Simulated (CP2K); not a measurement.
# CH7FO2Si2 (SMILES C[SiH](O)[SiH](O)F): PM6

What is the energy change on altering one bond length of CH7FO2Si2 at PM6? 

Program for the calculation: CP2K 2026.2.

2 further runs of the same task are left out: 2 set aside as unsound or not needed.

**1. The system as given**

CH7FO2Si2: 13 atoms, total charge 0, spin state singlet. SMILES: `C[SiH](O)[SiH](O)F`. The shape comes from a force field and isn't a relaxed structure. This is one conformer, not always the lowest.

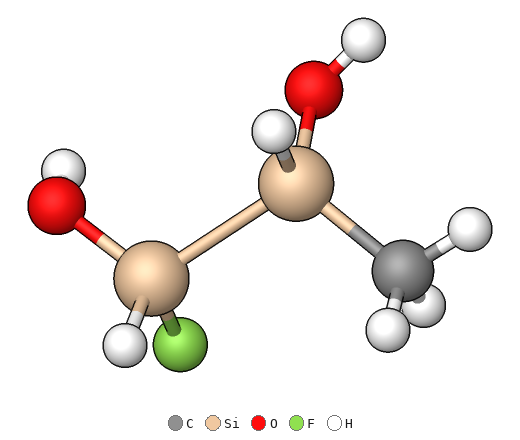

Viewed from a chosen angle; carbon grey, silicon light orange, oxygen red, fluorine green, hydrogen white.

**2. Energy and gradient at PM6**

Contents of molecule.xyz:

```xyz
13

C     -0.252100    -1.689300     0.936600
Si     0.607200    -0.151200     0.392600
O      1.850500    -0.374500    -0.681700
Si    -1.014400     1.330900    -0.521300
O     -0.317300     2.634100    -1.225000
F     -1.831000     0.524600    -1.665200
H     -1.047200    -1.485600     1.676400
H      0.468000    -2.385900     1.351500
H     -0.670300    -2.246000     0.056000
H      1.257500     0.528900     1.535800
H      2.633500    -0.835800    -0.358700
H     -1.932200     1.737200     0.540200
H      0.133000     2.451200    -2.072100
```

Contents of calc.inp:

```
&FORCE_EVAL
  METHOD QS
  &DFT
    &QS
      METHOD PM6
      EPS_DEFAULT 1.0E-10
      &SE
        &COULOMB
          CUTOFF [angstrom] 50
          RC_RANGE [angstrom] 0
        &END COULOMB
        &EXCHANGE
          CUTOFF [angstrom] 50
          RC_RANGE [angstrom] 0
        &END EXCHANGE
      &END SE
    &END QS
    &POISSON
      PERIODIC NONE
      POISSON_SOLVER ANALYTIC
    &END POISSON
    &SCF
      SCF_GUESS ATOMIC
      EPS_SCF 1.0E-06
      MAX_SCF 50
      &OT
        MINIMIZER DIIS
        PRECONDITIONER FULL_SINGLE_INVERSE
      &END OT
      &OUTER_SCF
        EPS_SCF 1.0E-06
        MAX_SCF 10
      &END OUTER_SCF
    &END SCF
    &PRINT
      &MOMENTS
        PERIODIC F
        REFERENCE COM
        MAX_MOMENT 1
      &END MOMENTS
      &MO_CUBES
        NLUMO 3
        NHOMO -1
        WRITE_CUBE F
      &END MO_CUBES
      &HIRSHFELD OFF
      &END HIRSHFELD
    &END PRINT
  &END DFT
  &SUBSYS
    &CELL
      ABC 12.6 13 11.7
      PERIODIC NONE
    &END CELL
    &TOPOLOGY
      COORD_FILE_NAME molecule.xyz
      COORD_FILE_FORMAT XYZ
      &CENTER_COORDINATES
      &END CENTER_COORDINATES
    &END TOPOLOGY
  &END SUBSYS
  &PRINT
    &FORCES ON
    &END FORCES
  &END PRINT
&END FORCE_EVAL

&GLOBAL
  PROJECT calc
  RUN_TYPE ENERGY_FORCE
  PRINT_LEVEL MEDIUM
&END GLOBAL
```

Command:

```
OMP_NUM_THREADS=1 cp2k.psmp -i calc.inp > calc.out 2>&1
```

What it wrote:

```text
CP2K| version string:                                       CP2K version 2026.2
[...]
 GLOBAL| Method name                                                        CP2K
[...]
 GLOBAL| Run type                                                   ENERGY_FORCE
[...]
                             - Atoms:                                         13
[...]
                             - Spherical basis functions:                     41
[...]
 Number of electrons:                                                         38
[...]
     1 OT DIIS     0.80E-01    0.0     0.27158718       -43.6897864942 -4.37E+01
[...]
    15 OT DIIS     0.80E-01    0.0     0.00000096       -52.2661973239 -3.67E-10
  *** SCF run converged in    15 steps ***
  Core-core repulsion energy [eV]:                           2816.00988180215427
  Core Hamiltonian energy [eV]:                             -2385.04603929221457
  Two-electron integral energy [eV]:                        -3706.39880122444902
  Electronic energy [eV]:                                   -4238.24543990443908
  Total energy [eV]:                                        -1422.23555810228481
  Atomic reference energy [eV]:                              1411.80988944277578
  Heat of formation [kcal/mol]:                              -240.42164985069888
[...]
 SE_DIPOLE| Moment [Debye]         -2.04812979       1.71573643      -1.10369920
 SE_DIPOLE| Derivative [a.u.]       0.00000000       0.00000000       0.00000000
 *** WARNING in qs_scf_post_se.F:140 :: Printing of MO cube files not ***
 *** implemented for Semi-Empirical method.                           ***
 ENERGY| Total FORCE_EVAL ( QS ) energy [hartree]            -52.266197324032717
 FORCES| Atomic forces [hartree/bohr]
 FORCES|   Atom     x               y               z               |f|
 FORCES|      1  1.03049926E-03 -4.39015290E-03 -1.18735793E-02   1.27010731E-02
 FORCES|      2 -4.57791861E-02  4.29246253E-02 -1.02964836E-02   6.35946138E-02
 FORCES|      3  1.39916589E-02 -1.27135578E-02  1.09323715E-02   2.18384482E-02
 FORCES|      4  9.39319098E-03 -4.48939055E-02  2.20535351E-02   5.08925653E-02
 FORCES|      5  5.53819832E-03 -6.51620008E-03 -1.50867083E-02   1.73418936E-02
 FORCES|      6  6.54159283E-03  7.43755115E-03  1.10414273E-02   1.48331629E-02
 FORCES|      7  9.61567634E-04 -9.14842146E-04 -2.61718317E-03   2.93448398E-03
 FORCES|      8  3.49452517E-03 -6.25594042E-03  8.28322131E-03   1.09526368E-02
 FORCES|      9 -2.09666749E-03  6.38894972E-03  7.30491413E-03   9.92856806E-03
 FORCES|     10 -3.23933924E-03 -3.63562354E-03 -1.74328302E-03   5.17205113E-03
 FORCES|     11  4.56431179E-03  3.01702744E-03 -1.58199083E-02   1.67393219E-02
 FORCES|     12  1.61547190E-03  2.37495787E-03 -3.07758806E-03   4.20971764E-03
 FORCES|     13  3.98417603E-03  1.71771109E-02  8.99264463E-04   1.76560323E-02
[...]
```

Run time: 1.6 s. Hardware: 1 thread of Intel Xeon 6975P-C (Granite Rapids), shared host; peak memory 0.19 GiB.

**3. The distorted shape, same level**

Contents of molecule.xyz:

```xyz
13

C     -0.127754    -1.711633     0.829156
Si     0.731546    -0.173533     0.285156
O      1.850500    -0.374500    -0.681700
Si    -0.890054     1.308567    -0.628744
O     -0.192954     2.611767    -1.332444
F     -1.706654     0.502267    -1.772644
H     -0.922854    -1.507933     1.568956
H      0.592346    -2.408233     1.244056
H     -0.545954    -2.268333    -0.051444
H      1.381846     0.506567     1.428356
H      2.633500    -0.835800    -0.358700
H     -1.807854     1.714867     0.432756
H      0.257346     2.428867    -2.179544
```

Contents of calc.inp:

```
&FORCE_EVAL
   METHOD Quickstep
   &DFT
      &QS
         METHOD PM6
         EPS_DEFAULT 1.0E-10
         &SE
            &COULOMB
               CUTOFF [angstrom] 50
               RC_RANGE [angstrom] 0
            &END COULOMB
            &EXCHANGE
               CUTOFF [angstrom] 50
               RC_RANGE [angstrom] 0
            &END EXCHANGE
         &END SE
      &END QS
      &POISSON
         PERIODIC NONE
         POISSON_SOLVER ANALYTIC
      &END POISSON
      &SCF
         SCF_GUESS ATOMIC
         EPS_SCF 1.0E-06
         MAX_SCF 50
         &OT
            MINIMIZER DIIS
            PRECONDITIONER FULL_SINGLE_INVERSE
         &END OT
         &OUTER_SCF
            EPS_SCF 1.0E-06
            MAX_SCF 10
         &END OUTER_SCF
      &END SCF
      ! extra output
      &PRINT
         &MOMENTS
            PERIODIC F
            REFERENCE COM
            MAX_MOMENT 1
         &END MOMENTS
         &MO_CUBES
            NLUMO 3
            NHOMO -1
            WRITE_CUBE F
         &END MO_CUBES
         &HIRSHFELD OFF
         &END HIRSHFELD
      &END PRINT
   &END DFT
   ! atoms, cell and kinds
   &SUBSYS
      ! vacuum box
      &CELL
         ABC 12.4 13 11.7
         PERIODIC NONE
      &END CELL
      &TOPOLOGY
         COORD_FILE_NAME molecule.xyz
         COORD_FILE_FORMAT XYZ
         &CENTER_COORDINATES
         &END CENTER_COORDINATES
      &END TOPOLOGY
   &END SUBSYS
   &PRINT
      &FORCES ON
      &END FORCES
   &END PRINT
&END FORCE_EVAL

&GLOBAL
   PROJECT calc
   RUN_TYPE ENERGY_FORCE
   PRINT_LEVEL MEDIUM
&END GLOBAL
```

Command:

```
OMP_NUM_THREADS=1 cp2k.psmp -i calc.inp -o calc.out
```

What it wrote, cut to the lines that bear on the results:

```text
CP2K| version string:                                       CP2K version 2026.2
[...]
 GLOBAL| Method name                                                        CP2K
[...]
 GLOBAL| Run type                                                   ENERGY_FORCE
[...]
                             - Atoms:                                         13
[...]
                             - Spherical basis functions:                     41
[...]
 Number of electrons:                                                         38
[...]
     1 OT DIIS     0.80E-01    0.0     0.27146490       -43.5231812196 -4.35E+01
[...]
    15 OT DIIS     0.80E-01    0.0     0.00000085       -52.2464042109 -2.93E-10
  *** SCF run converged in    15 steps ***
  Core-core repulsion energy [eV]:                           2846.46230354944601
  Core Hamiltonian energy [eV]:                             -2384.19959737606132
  Two-electron integral energy [eV]:                        -3767.91933256100992
  Electronic energy [eV]:                                   -4268.15926365656651
  Total energy [eV]:                                        -1421.69696010711982
  Atomic reference energy [eV]:                              1411.80988944277578
  Heat of formation [kcal/mol]:                              -228.00128403697008
[...]
 SE_DIPOLE| Moment [Debye]         -2.88320061       1.96988218      -0.61272571
 SE_DIPOLE| Derivative [a.u.]       0.00000000       0.00000000       0.00000000
 *** WARNING in qs_scf_post_se.F:140 :: Printing of MO cube files not ***
 *** implemented for Semi-Empirical method.                           ***
 ENERGY| Total FORCE_EVAL ( QS ) energy [hartree]            -52.246404211001590
[...]
```

Wall time 1.6 s (1 thread of Intel Xeon 6975P-C (Granite Rapids), shared host); peak memory 0.19 GiB.

**4. Outcome**

Level: PM6.

| quantity | value |
| --- | --- |
| first shape: total energy | -52.26620 Eh |
| first shape: dipole moment | 2.89 D |
| first shape: heat of formation at this unrelaxed shape | -240.4 kcal/mol |
| first shape: largest force on an atom | 3.270 eV/Å |
| distorted shape: total energy | -52.24640 Eh |
| distorted shape: dipole moment | 3.55 D |
| distorted shape: heat of formation at this unrelaxed shape | -228.0 kcal/mol |
| distorted shape: largest force on an atom | 6.947 eV/Å |
| energy change with the Si2–O3 bond shortened from 1.658 to 1.492 Å | 0.539 eV |

What this shows: With the Si2–O3 bond shortened from 1.658 to 1.492 Å the energy rises by 0.54 eV (52.0 kJ/mol). The first shape isn't relaxed at this level, so the change isn't measured from a minimum. The largest force (first shape) is 3.27 eV/Å: the shape isn't a stationary point for this species at this level.
